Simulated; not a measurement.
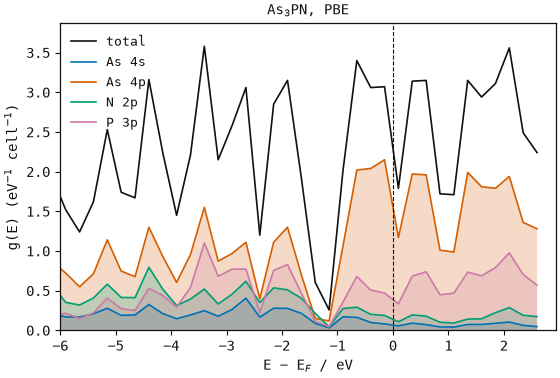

Write a caption that states what the plot shows.

Density of states of As$_{3}$PN, space group P1, 5 atoms in the cell. Method: DFT with PBE, PAW plane waves, no spin polarisation, 4×4×4 k mesh, 420 eV cutoff, Fermi-Dirac smearing of 0.1 eV. Energies are counted from the Fermi level. The partial curves are projected on Löwdin-orthogonalised atomic shells.

It is a metal. The density of states at the Fermi level is about 2.4 per eV and cell (mean within 0.25 eV), or 0.49 per atom. By projected weight, the states within 0.3 eV of the Fermi level are As 4p (70 %) and P 3p (15 %).

The structure was built from a prototype or by substitution, so it need not be a known phase. The electron count is odd and the run has no spin polarisation, so a magnetic state may lie lower. The atoms aren't at rest in this cell (largest force 2.7 eV/Å), so the relaxed material can differ. The cell is at 9 GPa in this functional.

The run behind this (5 atoms in its input) needed 11 s (wall time) on 2 threads (processor not recorded). The program was a development build.
